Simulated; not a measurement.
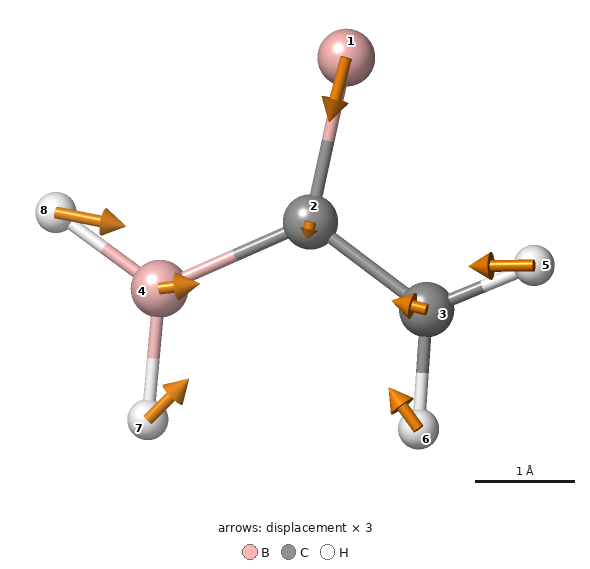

This is a relaxation of C2H4B2. The starting structure is drawn; orange arrows show the displacements, 3 times their true length. The two geometries are superimposed by the best rigid fit.

The picture is a ball-and-stick view, seen at a tilt.



These are results of an electronic-structure code, RKS PBE-D4/def2-SVP, not measurements.

The input:
```yaml
crystal:
  periodic: [false, false, false]
  atoms:
    - {symbol: B, position_ang: [-1.312427, 1.771420, -0.570321]}
    - {symbol: C, position_ang: [-0.327215, 0.428771, -0.143319]}
    - {symbol: C, position_ang: [0.923778, 0.823390, 0.609837]}
    - {symbol: B, position_ang: [-0.658737, -1.236180, -0.500148]}
    - {symbol: H, position_ang: [1.183304, 1.987240, 0.874829]}
    - {symbol: H, position_ang: [1.735098, -0.004201, 0.989299]}
    - {symbol: H, position_ang: [0.215924, -2.168740, -0.094150]}
    - {symbol: H, position_ang: [-1.759723, -1.601700, -1.166026]}
basis:
  gaussian: {orbitals: def2-SVP}
hamiltonian: {xc: pbe, dispersion: d4}
relax: {f_tol: 0.03, max_steps: 250}
```

Command:
```bash
dft run in.yaml --threads 2 --pin off --events-out ev --progress --plain --max-ram 4352MiB
```

Q: What did the optimiser do to the structure, and how much energy did it gain?

A: The atom that moves furthest after the best rigid fit is H8 (0.25 Å). Largest moves by element: H 0.25 Å, B 0.23 Å, C 0.13 Å. Some distances before and after: C2–B4 1.735 → 1.561 Å, B1–C2 1.719 → 1.550 Å, C2–C3 1.513 → 1.369 Å, B4–H8 1.338 → 1.215 Å. After 3 geometry steps the energy has fallen by 1.640 eV. Largest force component: 2.6 eV/Å at the start, 0.018 eV/Å at the end. Cost: 5 s on 2 threads of Arm Neoverse V2 (shared host).
